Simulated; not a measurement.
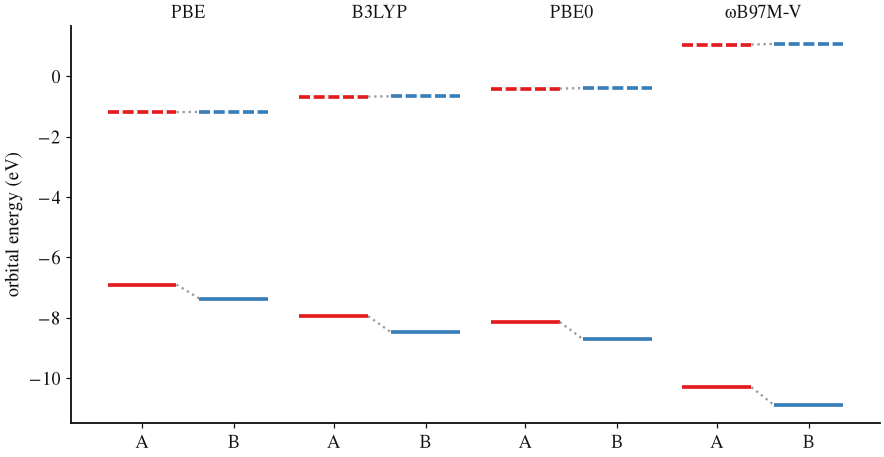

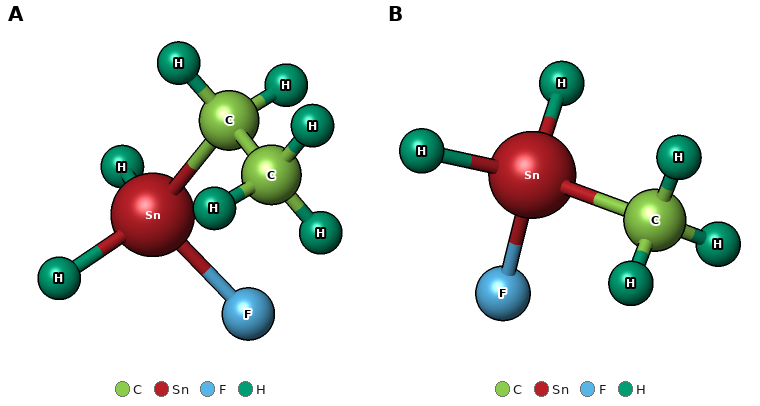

One change: A, C₂H₇FSn (SMILES C[CH2][SnH2][F]), becomes B, CH₅FSn (SMILES [CH3][SnH2][F]). CH₃ on C is replaced by H. HOMO (solid) and LUMO (dashed) computed in def2-TZVPP at PBE0-D4/def2-TZVP geometries, both minima by their frequencies, gas phase. Empty levels above zero depend strongly on the basis.

> What does the change do to HOMO and LUMO?

PBE: the HOMO falls by 0.46 eV, the LUMO hardly moves, and the separation goes from 5.71 to 6.19 eV. B3LYP: the HOMO falls by 0.54 eV, the LUMO hardly moves, and the separation goes from 7.27 to 7.82 eV. PBE0: the HOMO falls by 0.56 eV, the LUMO rises by 0.02 eV, and the separation goes from 7.73 to 8.31 eV. ωB97M-V: the HOMO falls by 0.60 eV, the LUMO rises by 0.02 eV, and the separation goes from 11.36 to 11.98 eV.

> Do the functionals agree on the effect?

They agree on the direction for both levels; the HOMO shift lies between −0.60 and −0.46 eV and the LUMO shift between 0.01 and 0.02 eV, while the separations themselves differ by up to 5.8 eV between functionals.

Note: core potentials past krypton; spin-orbit coupling is left out, and with Sn it can shift these values; one conformer of each flexible molecule.
